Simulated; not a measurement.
# The potential across graphene on Pt(111)

A slab of graphene on Pt(111) between vacuum on both sides (PBE, 6 × 6 k-points in the plane). The curve is the electrostatic potential energy of an electron, averaged over planes parallel to the surface; zero is the Fermi level.

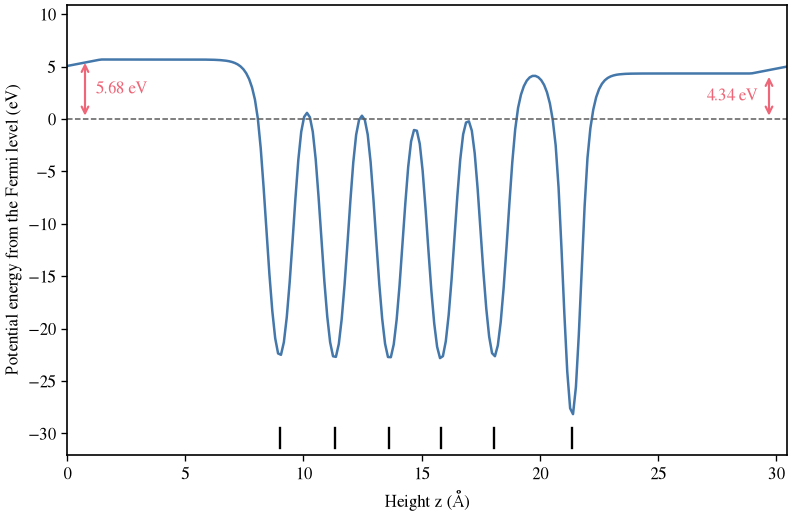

Away from the slab the potential is flat, and its height above the Fermi level is the work function: 4.34 eV on the upper face and 5.68 eV on the lower one. The difference of 1.34 eV is the step that the slab's dipole makes between its two sides. The kink at the cell's edge is the counter-step of the dipole correction. The ticks at the foot mark the six atomic layers, 12.4 Å from the first to the last. Near the atoms the curve depends on how their cores are smoothed; only its flat parts count here. With so few layers the work function can still change by about a tenth of an eV as the slab grows.

Unless a measurement is named, the values are calculated.

Cost of the run (SCF, PBE, Pt15C8, 23 atoms, k-mesh 6×6×1, cutoff 600 eV): 82 s of wall time on 4 threads of Arm Neoverse V1, shared host.
